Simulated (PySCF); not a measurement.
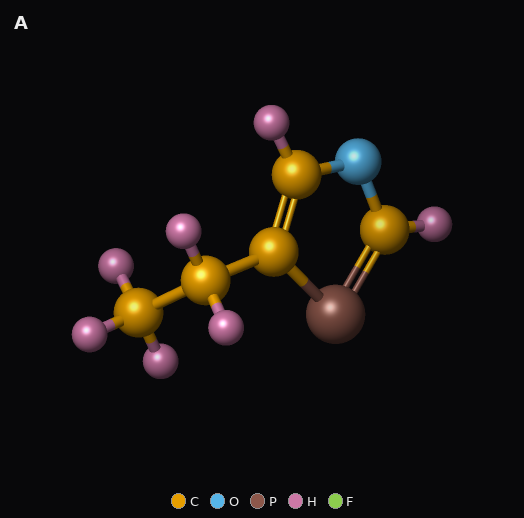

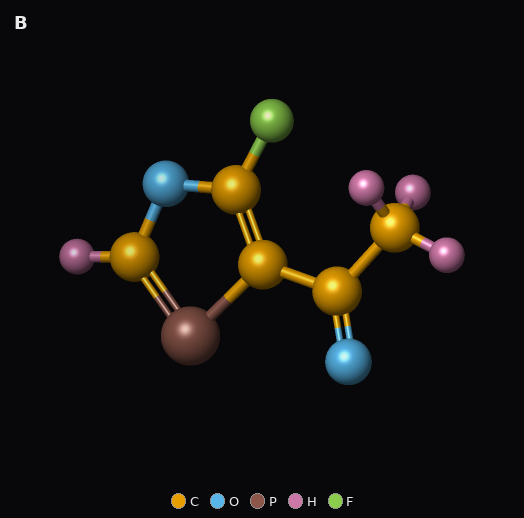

Two related species, optimised with GFN2-xTB; properties computed with PySCF 2.14.0. Both: charge 0, singlet.

### Identify both.

A is C5H7OP (CCc1cocp1), B is C5H4FO2P (CC(=O)c1pcoc1F).

Compare them. With ωB97X-D/def2-SVPD: dipole moment (D), HOMO–LUMO gap (eV), HOMO energy (Kohn–Sham orbital) (eV), lowest vertical singlet excitation (eV), mean static polarisability (bohr³). With GFN2-xTB: mean P–C length (Å).

```tsv
quantity	A	B
dipole moment (D)	1.31	2.84
HOMO–LUMO gap (eV)	9.49	9.23
HOMO energy (Kohn–Sham orbital) (eV)	−8.63	−9.19
lowest vertical singlet excitation (eV)	5.44	4.21
mean static polarisability (bohr³)	82.9	85.4
mean P–C length (Å)	1.745	1.748
```

Each is one conformer, and no frequency run is at hand to confirm it as a minimum.

The geometry is semi-empirical. Around P such bond lengths and angles can be off by a tenth of an ångström or more and by several degrees, and values that hang on the shape move with them.

Time and hardware: of two timed runs behind this (TDDFT wB97X-D/def2-SVPD; inputs of 13 to 14 atoms), the shorter took 34 s of wall time and the longer 54 s, on one thread of Arm Neoverse V1. The hosts were shared with other jobs, which can slow a run.
